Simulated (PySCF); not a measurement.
**C$_{4}$H$_{13}$GeN (SMILES [H][Ge]([H])([CH3])[N](C)CC): density, localisation and related maps**

Input file:

```
{"job": {"kind": "uv", "xc": "B3LYP", "basis": "def2-SVPD", "ip": false, "nstates": 15}, "charge": 0, "multiplicity": 1}
Ge     0.692808     1.285246     0.266227
H      1.269879     1.043157     1.689602
H      1.870396     1.476823    -0.710928
C     -0.474007     2.844909     0.314475
H     -1.223997     2.757942     1.113715
H     -0.990815     2.962291    -0.648702
H      0.124828     3.747209     0.506769
N     -0.256619    -0.150124    -0.389379
C     -1.524286    -0.480467     0.208861
C      0.462664    -1.263742    -0.967246
C      1.039935    -2.270710     0.023716
H     -2.147672    -1.049374    -0.506206
H     -1.459235    -1.087998     1.135861
H     -2.083473     0.434627     0.460762
H     -0.218109    -1.791485    -1.664115
H      1.278725    -0.862960    -1.593175
H      1.565567    -3.083122    -0.501953
H      1.758466    -1.788284     0.705747
H      0.252185    -2.730468     0.640557
```

Launched as:

```sh
OMP_NUM_THREADS=1 python probes_run.py task.json out
```

Geometry: PBE0-D3(BJ)/def2-SVP.

Theory: B3LYP/def2-SVPD, SCF density, gas phase (PySCF).

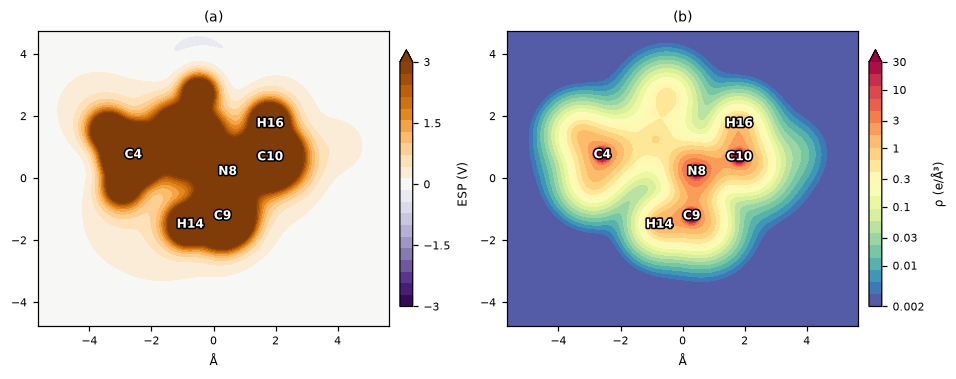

Figure 1. (a) molecular electrostatic potential; (b) total electron density on the plane of atoms C9, N8 and C10.

### Read the bonding off the picture.

- The section cuts through C, N and H sites.
- C–N (1.44 Å): the density is about 2 e/Å³ at the midpoint.
- C–H (1.10 Å): ρ at the midpoint is about 1.9 e/Å³.
- The potential has no marked negative region in this plane.

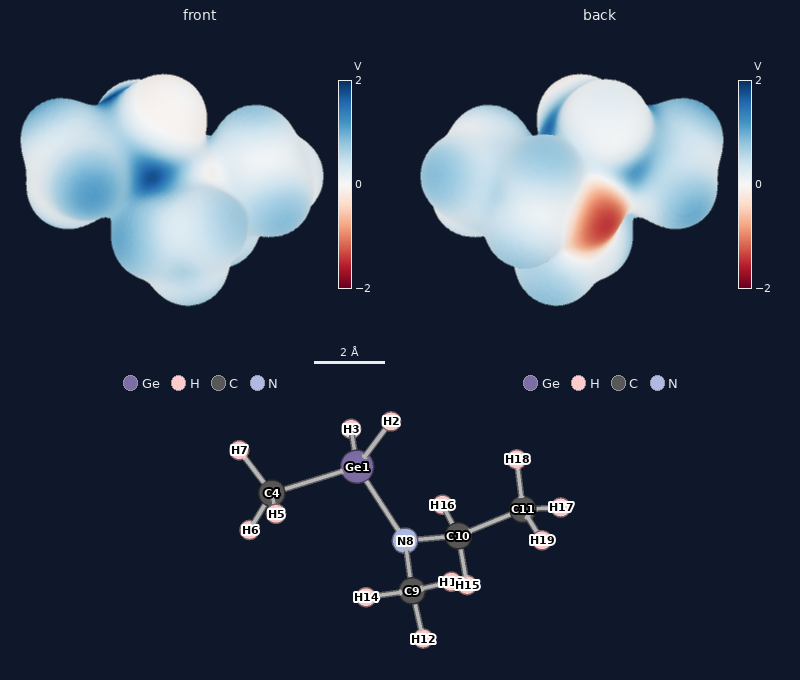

Figure 2. The electrostatic potential painted on the density surface at 0.004 e/bohr³, seen from the front and from behind; the colour scale runs from red (negative) to blue (positive). The bare structure is drawn below in the same view.

### Describe the electrostatic potential map.

The most negative region (about −1.3 V) lies over N8, the most positive (about +1.7 V) over Ge1. N8 is a likely acceptor of a hydrogen bond.

### What dipole moment does the calculation give?

Its dipole moment is 0.43 D.

Run time: the TDDFT B3LYP/def2-SVPD run behind this (19 atoms in its input) took 2.2 min of wall time on one thread of AMD EPYC, with a peak memory of 1 GiB. The host was shared with other jobs, which can slow a run.
